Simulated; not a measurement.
# C₄H₄Cl₂F₆O₂Si (SMILES FC(F)(F)CO[Si](Cl)(Cl)OCC(F)(F)F): what the fields show

Input file:

```
crystal:
  periodic: [false, false, false]
  atoms:
    - {symbol: F, position_ang: [0.073145, 2.307683, 2.581348]}
    - {symbol: C, position_ang: [-0.650605, 1.308516, 2.068237]}
    - {symbol: F, position_ang: [0.025370, 0.169875, 2.260207]}
    - {symbol: F, position_ang: [-1.786007, 1.222482, 2.758977]}
    - {symbol: C, position_ang: [-0.898616, 1.568092, 0.597697]}
    - {symbol: O, position_ang: [-1.653562, 0.508564, 0.074554]}
    - {symbol: Si, position_ang: [-1.434396, -0.188415, -1.373552]}
    - {symbol: Cl, position_ang: [-2.754638, -1.716020, -1.437469]}
    - {symbol: Cl, position_ang: [-1.749251, 1.119720, -2.880301]}
    - {symbol: O, position_ang: [0.089046, -0.710441, -1.568894]}
    - {symbol: C, position_ang: [0.772649, -1.584122, -0.711099]}
    - {symbol: C, position_ang: [2.200926, -1.104145, -0.566145]}
    - {symbol: F, position_ang: [2.256168, 0.128047, -0.047405]}
    - {symbol: F, position_ang: [2.866113, -1.924672, 0.252126]}
    - {symbol: F, position_ang: [2.839907, -1.076760, -1.734259]}
    - {symbol: H, position_ang: [-1.447691, 2.508916, 0.509258]}
    - {symbol: H, position_ang: [0.076867, 1.675031, 0.113992]}
    - {symbol: H, position_ang: [0.336310, -1.624466, 0.291381]}
    - {symbol: H, position_ang: [0.796665, -2.592283, -1.132355]}
basis:
  gaussian: {orbitals: def2-TZVPP}
hamiltonian: {xc: pbe0, dispersion: d4}
output: {orbitals: {seedname: orbitals}}
```

Run with:

```sh
dft run in.yaml --threads 11 --pin off --events-out ev --progress --plain --max-ram 174080MiB --backend cuda --devices 0, --max-vram 75GiB
```

Geometry: PBE0-D4/def2-TZVP.

All numbers below come from an electronic-structure code, RKS PBE0-D4/def2-TZVPP.

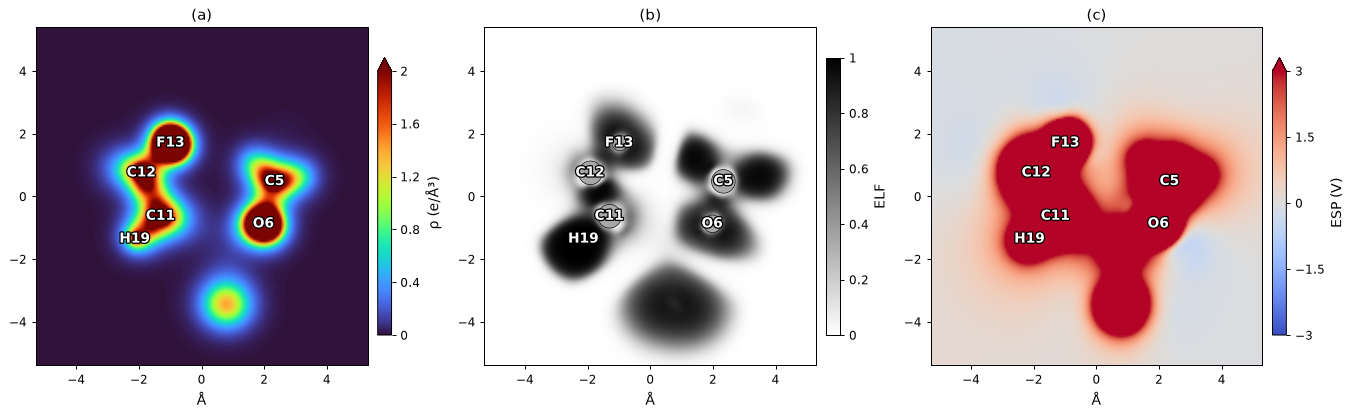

Figure 1. (a) electron density; (b) ELF; (c) molecular electrostatic potential on the plane of atoms C12, C11 and H19. Grey discs cover the atomic cores in the ELF map.

### Interpret the plot.

Atoms in the plane: C, O, F and H.
C–F (1.34 Å): ρ at the midpoint is about 2.4 e/Å³; the ELF peaks at about 0.85 between the atoms (a shared but strongly polarised pair).
C–O (1.40 Å): the density is about 2.1 e/Å³ at the midpoint, with its minimum of 1.8 e/Å³ about 0.5 Å from C; the ELF peaks at about 0.85 between the atoms: a polar covalent bond.
C–C (1.51 Å): the density is about 1.8 e/Å³ at the midpoint; the ELF peaks at about 1 between the atoms (a covalent bond).
C–H (1.09 Å): the density is about 2.1 e/Å³ at the midpoint; the ELF climbs to about 1 towards the hydrogen, as it does in any bond to H (an ordinary covalent bond to hydrogen).
The ELF also peaks beside Cl8, O6 and F13, away from the bonds: lone-pair regions.
In this plane, outside the dense part of the molecule, the potential is most negative (−0.5 V) near O6.

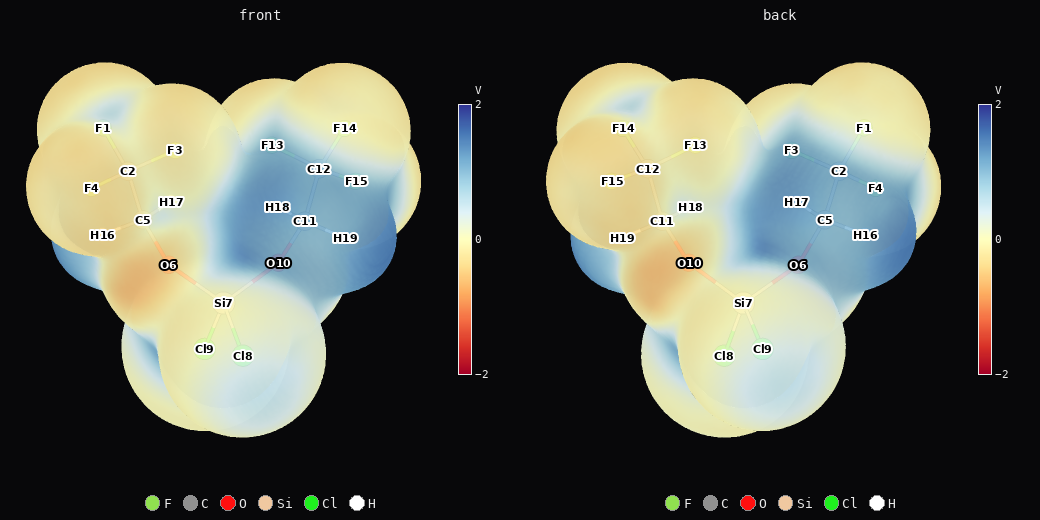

Figure 2. The electrostatic potential painted on the density surface at 0.002 e/bohr³, seen from the front and from behind; red is negative and blue positive.

### Where is the surface potential most negative and most positive?

The most negative region (about −0.6 V) lies over O6 and O10, the most positive (about +1.5 V) over Si7, H16 and H19. Cl8 shows a σ-hole: about +0.6 V at the tip opposite its bond, against about 0.0 V on its flanks. Cl9 shows a σ-hole: about +0.6 V at the tip opposite its bond, against about +0.1 V on its flanks.

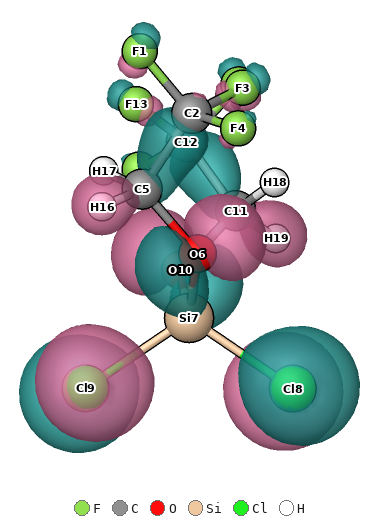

Figure 3. The HOMO−1 at ±0.1 Å⁻³ᐟ² (teal and pink are the two phases), seen at an oblique angle.

### Describe this orbital and give its energy.

It lies mainly on Cl8 (about 25 %), Cl9 (about 25 %), O10 (about 15 %) and O6 (about 15 %); largely a combination of lone pairs on Cl8, Cl9, O10 and O6. Its energy is −9.68 eV.

Time and hardware: the PBE0-D4/def2-TZVPP single point behind this (19 atoms in its input) took 5.5 s (wall time) on one NVIDIA H100 GPU, with 11 threads of AMD EPYC 7R13. The host was shared with other jobs. The program was a development build.
